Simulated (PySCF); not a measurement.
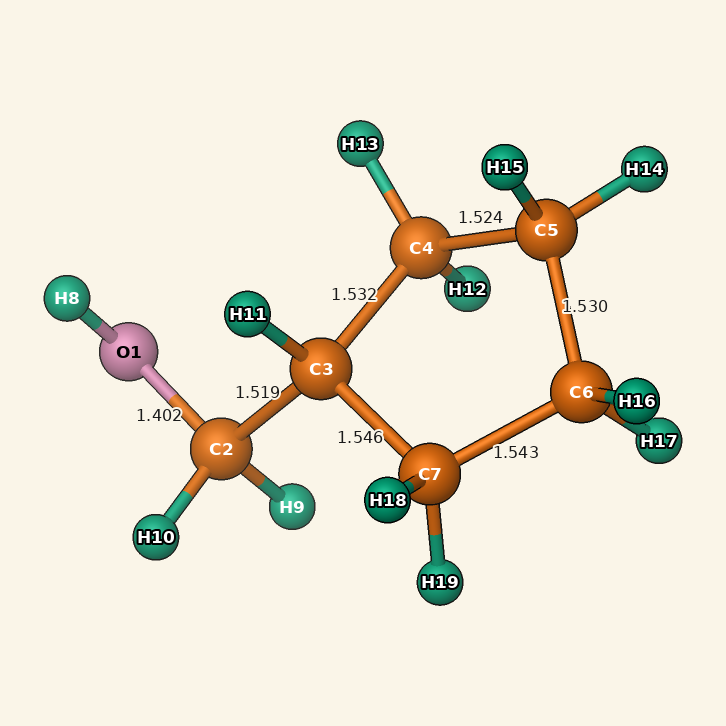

The numbers beside the sticks are distances in Å. Sticks don't show bond order. The geometry was computed by an optimisation with PBE0-D3(BJ)/def2-SVP. No frequency run is at hand to confirm it as a minimum.

> Which of the marked bonds are single, double, triple or aromatic?

O1–C2 single; C2–C3 single; C3–C4 single; C3–C7 single; C4–C5 single; C5–C6 single; C6–C7 single.

> Write the SMILES.

OCC1CCCC1

Cost: the PBE0-D3(BJ)/def2-SVP geometry optimisation behind this (19 atoms in its input) took 41 s of wall time on one thread (processor not recorded).
